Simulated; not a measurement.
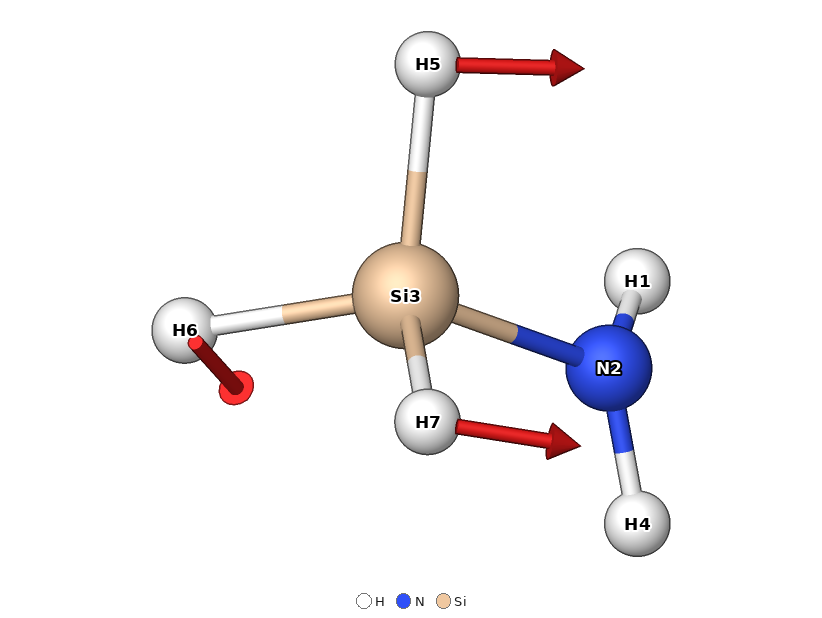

The arrows show one normal mode. Harmonic vibrations computed with RKS PBE0-D4/def2-TZVP at a stationary point of the same level.

What kind of motion is it?

Answer. Mostly angle bending.

At what wavenumber does it lie?

Answer. 984 cm⁻¹; it is mode 9 of 15 counted from the lowest.

Run time: the PBE0-D4/def2-TZVP vibrational analysis behind this (7 atoms in its input) took 9.5 s (wall time) on 8 threads of Arm Neoverse V2. The host was shared, so the time is rough. The program was a development build.
